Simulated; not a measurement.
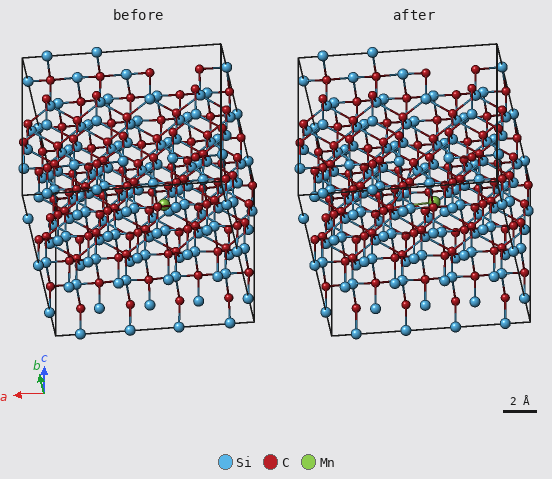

The structure of a defect cell of composition Si96C95Mn before (left) and after (right) a relaxation, at one scale.

Style: ball-and-stick. Shown: the cell of the calculation (origin shifted), from a free direction.

The calculation used DFT, PBEsol, PAW, plane waves. Settings: plane-wave cutoff 420 eV; k-point mesh 1 × 1 × 1; mesh shifted by (0.25, 0.25, 0.25); collinear spin; atoms relaxed in a fixed cell; force threshold 0.03 eV/Å; at most 80 steps.

### Describe what moved and what it gained.

The largest move is that of a Si atom, 0.64 Å along [2 1 1]. Largest moves by element: Si 0.64 Å, Mn 0.39 Å, C 0.11 Å. The lattice vectors keep their values. Among the contacts that change: Si–Si 3.106 → 3.752 Å, Si–Si 3.059 → 3.684 Å, Si–Si 3.074 → 3.650 Å, Si–Si 3.101 → 2.674 Å. Bond angles that change, for instance: Si–C–Si 110.6° → 91.4°, Si–C–Si 109.8° → 92.1°, C–Si–C 106.3° → 120.8°. The energy falls by 6.654 eV per cell of the calculation in 8 geometry steps. The largest force component goes from 7.9 to 0.017 eV/Å.

Cost: the PBEsol relaxation behind this (192 atoms in its input) took 46 s on one NVIDIA GB300 GPU, with 8 threads of Arm Neoverse V2. The command was `dft run in.yaml --threads 8 --pin off --max-ram 118750MiB --runs-dir r --events-out ev --progress --plain --backend cuda --devices 0,`. The host was shared, so the time is rough. The program was a development build.
